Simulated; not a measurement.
## Run report: N, molecular dynamics (part 1 of 5)

N (disordered cell, 12 atoms in the cell), computed with DFT r2SCAN, scalar-relativistic, plane waves, PAW, no spin polarisation.

It belongs to a series of runs on one base structure; here: dynamics from the start.

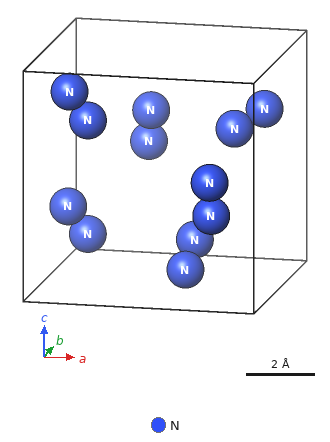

**Figure 1.** The structure as given in the input (spheres-only view of the cell of the calculation, seen slightly off an axis).

**Summary**

| quantity | value |
| --- | --- |
| outcome | finished |
| mean temperature over the second half | 296 K |
| trajectory | 70 steps, 70 fs |
| ensemble | nvt_langevin |
| temperature in the input | 350.0 K |
| time step | 1 fs |
| electrons treated | 60 |
| potential energy (free energy of the electrons) (last step) | −4617.5764 eV |
| Fermi energy (last step) | −2.750 eV |
| largest force (length of the vector) (last step) | 2.518 eV/Å |
| hardware | 1 thread of Arm Neoverse V2, 24 GiB of memory available, shared host |
| wall time | 13 min |
| peak memory | 0.66 GiB |

**Notes**

The input asks for low accuracy. The k-point mesh is coarse for a cell of this size, so the results may not be converged. So short a trajectory is not equilibrated. The logged temperature at the start can lie below the typed one, since it is counted over all degrees of freedom.

**Input file**
```yaml
accuracy: low
crystal:
  lattice:
    - [7.03385, 0.0, 0.0]
    - [0.0, 7.03385, 0.0]
    - [0.0, 0.0, 7.03385]
  atoms:
    - { symbol: "N", position: [0.056085, 0.60602956, 0.27654546] }
    - { symbol: "N", position: [0.12942985, 0.6567992, 0.149159] }
    - { symbol: "N", position: [0.76957956, 0.19966059, 0.36698967] }
    - { symbol: "N", position: [0.77060238, 0.16572811, 0.51872318] }
    - { symbol: "N", position: [0.1319214, 0.30123359, 0.84936673] }
    - { symbol: "N", position: [0.20184619, 0.34495438, 0.71773076] }
    - { symbol: "N", position: [0.59907862, 0.6327216, 0.15567772] }
    - { symbol: "N", position: [0.58429766, 0.51923387, 0.05030814] }
    - { symbol: "N", position: [0.35258087, 0.8791485, 0.64745219] }
    - { symbol: "N", position: [0.33207019, 0.92760628, 0.50109439] }
    - { symbol: "N", position: [0.87762004, 0.73492544, 0.71431112] }
    - { symbol: "N", position: [0.76506744, 0.65746957, 0.63998274] }
basis:
  ecutwfc: 500.0
kpoints:
  mp_grid: { grid: [1, 1, 1] }
hamiltonian:
  xc: r2scan
scf:
  occupations: { method: fermi_dirac, width: 0.02 }
  lower_state_search: "off"
md:
  timestep: 1
  n_steps: 70
  ensemble: nvt_langevin
  temperature: 350.0
  initial_velocities: maxwell_boltzmann
  seed: 171165
  friction: 0.02
```

Launch command:
```bash
dft run input.yaml --threads 1 --pin off --max-ram 3072MiB --backend cpu --events-out ev --progress --plain --runs-dir out
```

**Log**
```
Warning: md: disabling space-group detection — thermal motion breaks the input geometry's symmetry, so no spatial operation reduces the k-mesh or symmetrises the density; time reversal is kept, so that k and −k are solved as one point where they differ and the mesh holds both, and exact exchange and, on two spinor components, a DFT+U term hold to it where the run has them: on two components no moment then forms, and a state that bears one, which a typed moment (crystal.atoms[].spin; refused beside efield: under a hybrid functional) reaches, can lie lower, under hf by electronvolts; crystal.symmetry.detect: false (a key that needs symmetry detection or time reversal refuses this as the deck is read) with time_reversal: false beside it drops time reversal too
settings of this run that can trade accuracy for cost: accuracy: low. Do not mix this run's numbers with those of runs without the same settings; the input reference describes each key
Engine: dft, aarch64-unknown-linux-gnu
Pseudopotentials: kind: paw
Pseudopotential: N, paw, valence charge 5, recommended cutoff 500 eV (meta_gga), N.paw
Functional definition: r2SCAN
  parameter k0 = 0.174
  parameter k1 = 0.065
  parameter a1 = 4.9479
  exchange = r2scan_x(k0 = k0, k1 = k1, a1 = a1)
  correlation = r2scan_c
Crystal: 12 atoms, lattice volume = 348.000 Å³
Basis set: ecut = 500 eV, 8829 PW (Γ), exchange–correlation on 162×162×162 points (27 copies of the dense FFT grid, shifted against one another)
Bands: 42, of which v1, the nominal top of the filled ones, is band 30 counted from 1 (29 counted from 0)
Symmetry: 1 space group operations
k-points: 1
Non-local potential: N, projectors of the file, l = 0: 2, l = 1: 2, l = 2: 1
PAW form: soft (Blöchl's): semilocal exchange-correlation on the pseudo side does not see the compensation charge
PAW frozen core: N, regenerated for the run's functional (the file was generated under x = pbe(κ = 0.804, μ = 0.2195149727645171), c = pbe(β = 0.06672455060314922))
PAW one-centre angular grid: N, 302 points (default); XC on 160 Gauss nodes
Initial density: superposition of atomic densities (neutral atoms: chi_scale 0, normalization atom), corrected by the library's trained network
Initial wavefunctions: pseudopotential atomic-orbital guess
Functional: x = r2scan, c = r2scan; τ floored in thin density (d = 2e-4 eV/Å³)
SCF iter   1: F=-4617.787525 eV  HF=-4617.690498 eV  |F-HF|=9.70e-2  |Δ(HF+E_count)|=         —  Δρ=7.62e-3  dr2=1.04e-1  dr2_τ=2.67e0  ethr=1.77e-3  ⟨swp⟩=8.0  Hψ=191  notcnv=0
preconditioner: auto → Resta (q_TF=auto, 2.035 Å⁻¹)  ε∞=2.2  [insulator: Δε(μ)=8.479 eV  Ē_g=14.023 eV  σ=0.020 eV  W_gap=1.00  n_scr=56 (ndim 8)  ℏωp=15.4 eV  f_vac=0.416  D(μ)=0.00/eV (n_scr^D=0)  ε∞_Penn≈2.2  vacuum switching on, ρ_ref=1.4e-2 e/Å³]
SCF iter   2: F=-4617.817644 eV  HF=-4617.805816 eV  |F-HF|=1.18e-2  |Δ(HF+E_count)|=   1.15e-1  Δρ=3.75e-3  dr2=1.96e-2  dr2_τ=2.84e-3  ethr=1.74e-4  ⟨swp⟩=3.0  Hψ=90  notcnv=0  defer=1
SCF iter   3: F=-4617.821766 eV  HF=-4617.822308 eV  |F-HF|=5.42e-4  |Δ(HF+E_count)|=   1.65e-2  Δρ=9.91e-4  dr2=2.87e-3  dr2_τ=5.20e-4  ethr=3.27e-5  ⟨swp⟩=3.0  Hψ=89  notcnv=0
automatic band count: iteration 3 solves 41 bands in place of 42: the levels show a gap, and the empty bands left out lie too high to hold charge; the band table lists the bands solved (type scf.n_extra_bands for more)
SCF iter   4: F=-4617.822607 eV  HF=-4617.823079 eV  |F-HF|=4.72e-4  |Δ(HF+E_count)|=   7.72e-4  Δρ=6.24e-4  dr2=1.25e-3  dr2_τ=2.03e-4  ethr=4.78e-6  ⟨swp⟩=2.0  Hψ=86  notcnv=0
SCF iter   5: F=-4617.823327 eV  HF=-4617.823267 eV  |F-HF|=5.96e-5  |Δ(HF+E_count)|=   1.88e-4  Δρ=1.70e-4  dr2=8.30e-5  dr2_τ=4.90e-6  ethr=2.08e-6  ⟨swp⟩=3.0  Hψ=86  notcnv=0
SCF iter   6: F=-4617.823370 eV  HF=-4617.823363 eV  |F-HF|=6.21e-6  |Δ(HF+E_count)|=   9.61e-5  Δρ=4.27e-5  dr2=6.37e-6  dr2_τ=4.74e-7  ethr=1.38e-7  ⟨swp⟩=2.0  Hψ=69  notcnv=0
SCF iter   7: F=-4617.823359 eV  HF=-4617.823360 eV  |F-HF|=1.44e-6  |Δ(HF+E_count)|=   3.44e-6  Δρ=3.02e-5  dr2=3.26e-6  dr2_τ=4.61e-7  ethr=1.06e-8  ⟨swp⟩=2.0  Hψ=71  notcnv=0
SCF iter   8: F=-4617.823361 eV  HF=-4617.823361 eV  |F-HF|=9.48e-8  |Δ(HF+E_count)|=   5.98e-7  Δρ=3.44e-6  dr2=3.03e-8  dr2_τ=4.32e-9  ethr=5.44e-9  ⟨swp⟩=2.0  Hψ=68  notcnv=0
SCF iter   9: F=-4617.823361 eV  HF=-4617.823361 eV  |F-HF|=3.74e-9  |Δ(HF+E_count)|=   1.12e-7  Δρ=9.13e-7  dr2=2.43e-9  dr2_τ=3.61e-10  ethr=2.00e-11  ⟨swp⟩=4.0  Hψ=135  notcnv=0
SCF 1 converged in 9 iterations: F = -4617.823361 eV  dr2 = 2.43e-9
  greatest PAW one-centre occupation: 0.862 electrons in one spin orbital (limit 2), on the N atom at site 1 (counted from 0), in its partial waves of l = 0
md step     0: t =     0.00 fs  T =   320.8 K  F+E_penalty+E_count = -4617.82336067 eV  E_kin = 0.497651 eV  (9 SCF iters)
Initial density: handed on by an earlier stage of this run
Initial wavefunctions: those handed on with the density
iter 1 solved again at ethr=1.09e-5 eV; its pass at ethr=3.10e-3 eV (dr2=6.57e-3 eV) is discarded
SCF iter   1: F=-4617.815500 eV  HF=-4617.814959 eV  |F-HF|=5.41e-4  |Δ(HF+E_count)|=         —  Δρ=2.32e-3  dr2=6.27e-3  dr2_τ=1.44e-2  ethr=1.09e-5  ⟨swp⟩=2.0  Hψ=247  notcnv=0
automatic band count: iteration 1 solves 40 bands in place of 42: the levels show a gap, and the empty bands left out lie too high to hold charge; the band table lists the bands solved (type scf.n_extra_bands for more)
preconditioner: auto → Resta (q_TF=auto, 2.035 Å⁻¹)  ε∞=2.2  [insulator: Δε(μ)=8.558 eV  Ē_g=14.029 eV  σ=0.020 eV  W_gap=1.00  n_scr=56 (ndim 8)  ℏωp=15.4 eV  f_vac=0.403  D(μ)=0.00/eV (n_scr^D=0)  ε∞_Penn≈2.2]
SCF iter   2: F=-4617.816776 eV  HF=-4617.816791 eV  |F-HF|=1.52e-5  |Δ(HF+E_count)|=   1.83e-3  Δρ=1.13e-3  dr2=1.30e-3  dr2_τ=1.52e-4  ethr=1.05e-5  ⟨swp⟩=3.0  Hψ=86  notcnv=0
SCF iter   3: F=-4617.816525 eV  HF=-4617.817149 eV  |F-HF|=6.24e-4  |Δ(HF+E_count)|=   3.57e-4  Δρ=5.02e-4  dr2=7.88e-4  dr2_τ=1.29e-4  ethr=2.17e-6  ⟨swp⟩=3.0  Hψ=85  notcnv=0
SCF iter   4: F=-4617.817009 eV  HF=-4617.817009 eV  |F-HF|=4.80e-7  |Δ(HF+E_count)|=   1.40e-4  Δρ=1.15e-4  dr2=1.92e-5  dr2_τ=2.46e-6  ethr=1.31e-6  ⟨swp⟩=2.0  Hψ=74  notcnv=0
SCF iter   5: F=-4617.817017 eV  HF=-4617.817017 eV  |F-HF|=5.02e-7  |Δ(HF+E_count)|=   7.82e-6  Δρ=3.02e-5  dr2=1.53e-6  dr2_τ=2.30e-7  ethr=3.20e-8  ⟨swp⟩=2.0  Hψ=64  notcnv=0
SCF iter   6: F=-4617.817018 eV  HF=-4617.817018 eV  |F-HF|=2.54e-8  |Δ(HF+E_count)|=   1.84e-6  Δρ=9.90e-6  dr2=3.49e-7  dr2_τ=4.44e-8  ethr=2.55e-9  ⟨swp⟩=2.0  Hψ=67  notcnv=0
SCF iter   7: F=-4617.817018 eV  HF=-4617.817018 eV  |F-HF|=6.96e-8  |Δ(HF+E_count)|=   4.95e-8  Δρ=4.49e-6  dr2=7.49e-8  dr2_τ=6.99e-9  ethr=5.82e-10  ⟨swp⟩=2.0  Hψ=67  notcnv=0
SCF iter   8: F=-4617.817018 eV  HF=-4617.817018 eV  |F-HF|=1.18e-8  |Δ(HF+E_count)|=   8.71e-8  Δρ=1.18e-6  dr2=4.90e-9  dr2_τ=3.74e-10  ethr=2.00e-11  ⟨swp⟩=3.0  Hψ=168  notcnv=0
SCF 2 converged in 8 iterations: F = -4617.817018 eV  dr2 = 4.90e-9
md step     1: t =     1.00 fs  T =   331.2 K  F+E_penalty+E_count = -4617.81701849 eV  E_kin = 0.513678 eV  (8 SCF iters)
[... from here on the SCF iterations and repeated set-up lines of each step are left out, up to the last step ...]
md step     2: t =     2.00 fs  T =   349.0 K  F+E_penalty+E_count = -4617.80504841 eV  E_kin = 0.541396 eV  (8 SCF iters)
md step     3: t =     3.00 fs  T =   372.2 K  F+E_penalty+E_count = -4617.79886160 eV  E_kin = 0.577272 eV  (9 SCF iters)
md step     4: t =     4.00 fs  T =   355.9 K  F+E_penalty+E_count = -4617.80194076 eV  E_kin = 0.552093 eV  (9 SCF iters)
md step     5: t =     5.00 fs  T =   341.7 K  F+E_penalty+E_count = -4617.81146765 eV  E_kin = 0.530007 eV  (7 SCF iters)
md step     6: t =     6.00 fs  T =   310.8 K  F+E_penalty+E_count = -4617.81197133 eV  E_kin = 0.482093 eV  (7 SCF iters)
md step     7: t =     7.00 fs  T =   299.8 K  F+E_penalty+E_count = -4617.79990602 eV  E_kin = 0.465089 eV  (7 SCF iters)
md step     8: t =     8.00 fs  T =   308.7 K  F+E_penalty+E_count = -4617.78581326 eV  E_kin = 0.478886 eV  (7 SCF iters)
md step     9: t =     9.00 fs  T =   296.5 K  F+E_penalty+E_count = -4617.77847522 eV  E_kin = 0.459936 eV  (7 SCF iters)
md step    10: t =    10.00 fs  T =   302.4 K  F+E_penalty+E_count = -4617.78014180 eV  E_kin = 0.469029 eV  (8 SCF iters)
md step    11: t =    11.00 fs  T =   345.2 K  F+E_penalty+E_count = -4617.78877922 eV  E_kin = 0.535478 eV  (7 SCF iters)
md step    12: t =    12.00 fs  T =   340.8 K  F+E_penalty+E_count = -4617.79685396 eV  E_kin = 0.528547 eV  (6 SCF iters)
md step    13: t =    13.00 fs  T =   366.4 K  F+E_penalty+E_count = -4617.79866506 eV  E_kin = 0.568367 eV  (7 SCF iters)
md step    14: t =    14.00 fs  T =   345.3 K  F+E_penalty+E_count = -4617.79173981 eV  E_kin = 0.535671 eV  (7 SCF iters)
md step    15: t =    15.00 fs  T =   338.9 K  F+E_penalty+E_count = -4617.77975854 eV  E_kin = 0.525670 eV  (6 SCF iters)
md step    16: t =    16.00 fs  T =   347.7 K  F+E_penalty+E_count = -4617.76854996 eV  E_kin = 0.539322 eV  (7 SCF iters)
md step    17: t =    17.00 fs  T =   398.3 K  F+E_penalty+E_count = -4617.76802340 eV  E_kin = 0.617844 eV  (7 SCF iters)
md step    18: t =    18.00 fs  T =   372.6 K  F+E_penalty+E_count = -4617.78134700 eV  E_kin = 0.577986 eV  (7 SCF iters)
md step    19: t =    19.00 fs  T =   355.5 K  F+E_penalty+E_count = -4617.79453832 eV  E_kin = 0.551393 eV  (7 SCF iters)
md step    20: t =    20.00 fs  T =   367.9 K  F+E_penalty+E_count = -4617.79440526 eV  E_kin = 0.570673 eV  (8 SCF iters)
md step    21: t =    21.00 fs  T =   378.6 K  F+E_penalty+E_count = -4617.77888290 eV  E_kin = 0.587177 eV  (6 SCF iters)
md step    22: t =    22.00 fs  T =   357.7 K  F+E_penalty+E_count = -4617.75814368 eV  E_kin = 0.554869 eV  (6 SCF iters)
md step    23: t =    23.00 fs  T =   339.5 K  F+E_penalty+E_count = -4617.74809993 eV  E_kin = 0.526606 eV  (7 SCF iters)
md step    24: t =    24.00 fs  T =   347.8 K  F+E_penalty+E_count = -4617.75153278 eV  E_kin = 0.539452 eV  (7 SCF iters)
md step    25: t =    25.00 fs  T =   368.4 K  F+E_penalty+E_count = -4617.76175426 eV  E_kin = 0.571405 eV  (7 SCF iters)
md step    26: t =    26.00 fs  T =   394.5 K  F+E_penalty+E_count = -4617.76678681 eV  E_kin = 0.611939 eV  (7 SCF iters)
md step    27: t =    27.00 fs  T =   370.8 K  F+E_penalty+E_count = -4617.75665189 eV  E_kin = 0.575231 eV  (6 SCF iters)
md step    28: t =    28.00 fs  T =   325.8 K  F+E_penalty+E_count = -4617.73534708 eV  E_kin = 0.505324 eV  (6 SCF iters)
md step    29: t =    29.00 fs  T =   304.0 K  F+E_penalty+E_count = -4617.72266448 eV  E_kin = 0.471530 eV  (7 SCF iters)
md step    30: t =    30.00 fs  T =   295.6 K  F+E_penalty+E_count = -4617.72422742 eV  E_kin = 0.458581 eV  (9 SCF iters)
md step    31: t =    31.00 fs  T =   291.9 K  F+E_penalty+E_count = -4617.73253318 eV  E_kin = 0.452714 eV  (6 SCF iters)
md step    32: t =    32.00 fs  T =   291.6 K  F+E_penalty+E_count = -4617.74402336 eV  E_kin = 0.452376 eV  (7 SCF iters)
md step    33: t =    33.00 fs  T =   296.1 K  F+E_penalty+E_count = -4617.75187542 eV  E_kin = 0.459216 eV  (6 SCF iters)
md step    34: t =    34.00 fs  T =   294.0 K  F+E_penalty+E_count = -4617.74697499 eV  E_kin = 0.456003 eV  (7 SCF iters)
md step    35: t =    35.00 fs  T =   282.4 K  F+E_penalty+E_count = -4617.73007508 eV  E_kin = 0.437996 eV  (6 SCF iters)
md step    36: t =    36.00 fs  T =   289.5 K  F+E_penalty+E_count = -4617.71043311 eV  E_kin = 0.449073 eV  (6 SCF iters)
md step    37: t =    37.00 fs  T =   302.5 K  F+E_penalty+E_count = -4617.69596113 eV  E_kin = 0.469226 eV  (7 SCF iters)
md step    38: t =    38.00 fs  T =   303.1 K  F+E_penalty+E_count = -4617.69257268 eV  E_kin = 0.470180 eV  (7 SCF iters)
md step    39: t =    39.00 fs  T =   262.3 K  F+E_penalty+E_count = -4617.69877677 eV  E_kin = 0.406884 eV  (7 SCF iters)
md step    40: t =    40.00 fs  T =   298.8 K  F+E_penalty+E_count = -4617.70526230 eV  E_kin = 0.463510 eV  (9 SCF iters)
md step    41: t =    41.00 fs  T =   299.6 K  F+E_penalty+E_count = -4617.70346075 eV  E_kin = 0.464720 eV  (6 SCF iters)
md step    42: t =    42.00 fs  T =   311.1 K  F+E_penalty+E_count = -4617.68663872 eV  E_kin = 0.482588 eV  (7 SCF iters)
md step    43: t =    43.00 fs  T =   310.8 K  F+E_penalty+E_count = -4617.66274478 eV  E_kin = 0.482158 eV  (7 SCF iters)
md step    44: t =    44.00 fs  T =   295.9 K  F+E_penalty+E_count = -4617.64971094 eV  E_kin = 0.458964 eV  (7 SCF iters)
md step    45: t =    45.00 fs  T =   295.6 K  F+E_penalty+E_count = -4617.65269971 eV  E_kin = 0.458546 eV  (7 SCF iters)
md step    46: t =    46.00 fs  T =   300.8 K  F+E_penalty+E_count = -4617.65999296 eV  E_kin = 0.466570 eV  (6 SCF iters)
md step    47: t =    47.00 fs  T =   257.2 K  F+E_penalty+E_count = -4617.66658444 eV  E_kin = 0.398952 eV  (7 SCF iters)
md step    48: t =    48.00 fs  T =   252.8 K  F+E_penalty+E_count = -4617.67066088 eV  E_kin = 0.392200 eV  (7 SCF iters)
md step    49: t =    49.00 fs  T =   289.8 K  F+E_penalty+E_count = -4617.66484516 eV  E_kin = 0.449456 eV  (7 SCF iters)
md step    50: t =    50.00 fs  T =   317.2 K  F+E_penalty+E_count = -4617.64889645 eV  E_kin = 0.491977 eV  (8 SCF iters)
md step    51: t =    51.00 fs  T =   313.2 K  F+E_penalty+E_count = -4617.63095817 eV  E_kin = 0.485808 eV  (7 SCF iters)
md step    52: t =    52.00 fs  T =   284.6 K  F+E_penalty+E_count = -4617.61626845 eV  E_kin = 0.441440 eV  (6 SCF iters)
md step    53: t =    53.00 fs  T =   294.9 K  F+E_penalty+E_count = -4617.61128134 eV  E_kin = 0.457439 eV  (6 SCF iters)
md step    54: t =    54.00 fs  T =   307.0 K  F+E_penalty+E_count = -4617.61328389 eV  E_kin = 0.476236 eV  (7 SCF iters)
md step    55: t =    55.00 fs  T =   319.8 K  F+E_penalty+E_count = -4617.61798544 eV  E_kin = 0.496122 eV  (7 SCF iters)
md step    56: t =    56.00 fs  T =   333.3 K  F+E_penalty+E_count = -4617.61995214 eV  E_kin = 0.516976 eV  (7 SCF iters)
md step    57: t =    57.00 fs  T =   332.9 K  F+E_penalty+E_count = -4617.61447485 eV  E_kin = 0.516433 eV  (7 SCF iters)
md step    58: t =    58.00 fs  T =   314.7 K  F+E_penalty+E_count = -4617.60495094 eV  E_kin = 0.488079 eV  (7 SCF iters)
md step    59: t =    59.00 fs  T =   286.0 K  F+E_penalty+E_count = -4617.59645456 eV  E_kin = 0.443667 eV  (6 SCF iters)
md step    60: t =    60.00 fs  T =   282.8 K  F+E_penalty+E_count = -4617.59455860 eV  E_kin = 0.438688 eV  (9 SCF iters)
md step    61: t =    61.00 fs  T =   265.3 K  F+E_penalty+E_count = -4617.59787055 eV  E_kin = 0.411515 eV  (6 SCF iters)
md step    62: t =    62.00 fs  T =   284.1 K  F+E_penalty+E_count = -4617.59620938 eV  E_kin = 0.440622 eV  (7 SCF iters)
md step    63: t =    63.00 fs  T =   279.0 K  F+E_penalty+E_count = -4617.58860146 eV  E_kin = 0.432835 eV  (7 SCF iters)
md step    64: t =    64.00 fs  T =   297.8 K  F+E_penalty+E_count = -4617.58380055 eV  E_kin = 0.461959 eV  (7 SCF iters)
md step    65: t =    65.00 fs  T =   320.3 K  F+E_penalty+E_count = -4617.58553691 eV  E_kin = 0.496839 eV  (7 SCF iters)
md step    66: t =    66.00 fs  T =   321.3 K  F+E_penalty+E_count = -4617.59604589 eV  E_kin = 0.498418 eV  (7 SCF iters)
md step    67: t =    67.00 fs  T =   308.2 K  F+E_penalty+E_count = -4617.60731290 eV  E_kin = 0.478128 eV  (7 SCF iters)
md step    68: t =    68.00 fs  T =   298.3 K  F+E_penalty+E_count = -4617.60932299 eV  E_kin = 0.462664 eV  (6 SCF iters)
md step    69: t =    69.00 fs  T =   263.7 K  F+E_penalty+E_count = -4617.59690521 eV  E_kin = 0.408980 eV  (7 SCF iters)
[...]
iter 1 solved again at ethr=9.34e-6 eV; its pass at ethr=3.10e-3 eV (dr2=5.60e-3 eV) is discarded
SCF iter   1: F=-4617.574993 eV  HF=-4617.575326 eV  |F-HF|=3.33e-4  |Δ(HF+E_count)|=         —  Δρ=2.15e-3  dr2=5.87e-3  dr2_τ=1.25e-2  ethr=9.34e-6  ⟨swp⟩=2.0  Hψ=241  notcnv=0
automatic band count: iteration 1 solves 37 bands in place of 42: the levels show a gap, and the empty bands left out lie too high to hold charge; the band table lists the bands solved (type scf.n_extra_bands for more)
preconditioner: auto → Resta (q_TF=auto, 2.035 Å⁻¹)  ε∞=2.2  [insulator: Δε(μ)=8.031 eV  Ē_g=13.865 eV  σ=0.020 eV  W_gap=1.00  n_scr=56 (ndim 8)  ℏωp=15.4 eV  f_vac=0.420  D(μ)=0.00/eV (n_scr^D=0)  ε∞_Penn≈2.2]
SCF iter   2: F=-4617.576242 eV  HF=-4617.576282 eV  |F-HF|=4.01e-5  |Δ(HF+E_count)|=   9.56e-4  Δρ=1.03e-3  dr2=1.14e-3  dr2_τ=1.18e-4  ethr=9.34e-6  ⟨swp⟩=3.0  Hψ=77  notcnv=0
SCF iter   3: F=-4617.576053 eV  HF=-4617.576560 eV  |F-HF|=5.07e-4  |Δ(HF+E_count)|=   2.78e-4  Δρ=4.51e-4  dr2=6.42e-4  dr2_τ=1.05e-4  ethr=1.90e-6  ⟨swp⟩=4.0  Hψ=77  notcnv=0
SCF iter   4: F=-4617.576449 eV  HF=-4617.576448 eV  |F-HF|=1.36e-6  |Δ(HF+E_count)|=   1.12e-4  Δρ=1.12e-4  dr2=1.75e-5  dr2_τ=2.64e-6  ethr=1.07e-6  ⟨swp⟩=2.0  Hψ=68  notcnv=0
SCF iter   5: F=-4617.576443 eV  HF=-4617.576443 eV  |F-HF|=1.49e-7  |Δ(HF+E_count)|=   4.96e-6  Δρ=2.91e-5  dr2=1.71e-6  dr2_τ=2.55e-7  ethr=2.92e-8  ⟨swp⟩=2.0  Hψ=60  notcnv=0
SCF iter   6: F=-4617.576441 eV  HF=-4617.576441 eV  |F-HF|=1.88e-7  |Δ(HF+E_count)|=   2.43e-6  Δρ=1.28e-5  dr2=5.76e-7  dr2_τ=9.47e-8  ethr=2.84e-9  ⟨swp⟩=2.0  Hψ=66  notcnv=0
SCF iter   7: F=-4617.576441 eV  HF=-4617.576441 eV  |F-HF|=1.16e-7  |Δ(HF+E_count)|=   5.74e-9  Δρ=4.30e-6  dr2=6.16e-8  dr2_τ=3.71e-9  ethr=9.61e-10  ⟨swp⟩=2.0  Hψ=66  notcnv=0
SCF iter   8: F=-4617.576441 eV  HF=-4617.576441 eV  |F-HF|=1.34e-9  |Δ(HF+E_count)|=   1.29e-7  Δρ=2.05e-6  dr2=1.40e-8  dr2_τ=1.66e-9  ethr=2.00e-11  ⟨swp⟩=5.0  Hψ=149  notcnv=0
SCF iter   9: F=-4617.576441 eV  HF=-4617.576441 eV  |F-HF|=3.49e-10  |Δ(HF+E_count)|=   6.68e-9  Δρ=1.12e-6  dr2=4.22e-9  dr2_τ=5.52e-10  ethr=2.00e-11  ⟨swp⟩=4.0  Hψ=128  notcnv=0
SCF 71 converged in 9 iterations: F = -4617.576441 eV  dr2 = 4.22e-9
md step    70: t =    70.00 fs  T =   270.7 K  F+E_penalty+E_count = -4617.57644087 eV  E_kin = 0.419935 eV  (9 SCF iters)
iter 1 solved again at ethr=7.08e-12 eV; its pass at ethr=3.10e-3 eV (dr2=4.25e-9 eV) is discarded
SCF iter   1: F=-4617.576441 eV  HF=-4617.576441 eV  |F-HF|=3.47e-10  |Δ(HF+E_count)|=         —  Δρ=1.12e-6  dr2=4.22e-9  dr2_τ=5.52e-10  ethr=7.08e-12  ⟨swp⟩=3.0  Hψ=210  notcnv=0
preconditioner: auto → Resta (q_TF=auto, 2.035 Å⁻¹)  ε∞=2.2  [insulator: Δε(μ)=8.055 eV  Ē_g=14.074 eV  σ=0.020 eV  W_gap=1.00  n_scr=56 (ndim 8)  ℏωp=15.4 eV  f_vac=0.420  D(μ)=0.00/eV (n_scr^D=0)  ε∞_Penn≈2.2]
SCF iter   2: F=-4617.576441 eV  HF=-4617.576441 eV  |F-HF|=4.74e-10  |Δ(HF+E_count)|=   1.46e-9  Δρ=6.21e-7  dr2=1.33e-9  dr2_τ=3.23e-10  ethr=7.04e-12  ⟨swp⟩=4.0  Hψ=115  notcnv=0
SCF 72 converged in 2 iterations: F = -4617.576441 eV  dr2 = 1.33e-9
```
